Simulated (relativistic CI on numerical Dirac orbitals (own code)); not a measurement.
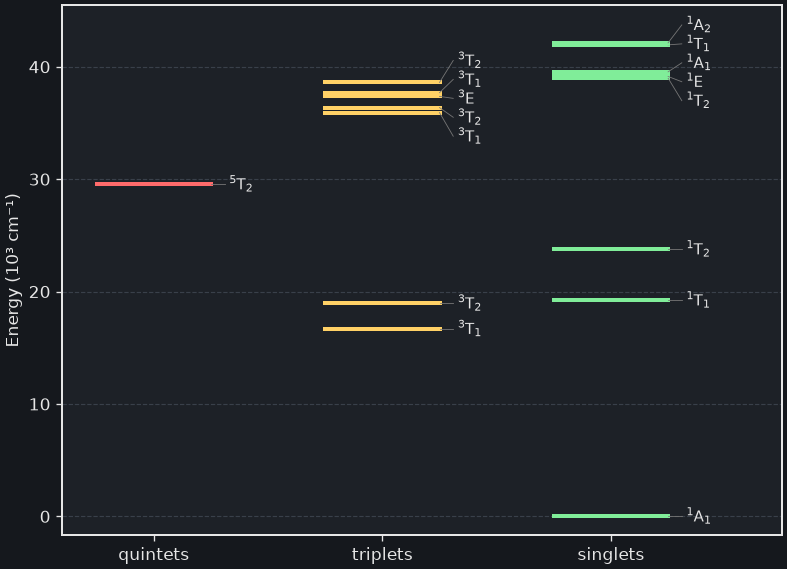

Terms of a d⁶ ion in a cubic field. Parametric ligand-field model of a d shell (Racah B and C, crystal field, no spin-orbit coupling), computed by exact diagonalisation.

Q: Estimate 10Dq, B and C, and say whether the site is octahedral or tetrahedral.

A: Octahedral, |10Dq| = 20,150 cm⁻¹, B = 310 cm⁻¹, C = 1,200 cm⁻¹. The ground term is ¹A₁, low spin, with 0.0 electrons in the e pair. Lowest spin-allowed bands: ¹T₁ at 19,200 cm⁻¹, ¹T₂ at 23,800 cm⁻¹ and ¹T₂ at 39,000 cm⁻¹. Lowest spin-forbidden terms: ³T₁ at 16,700 cm⁻¹ and ³T₂ at 19,000 cm⁻¹.
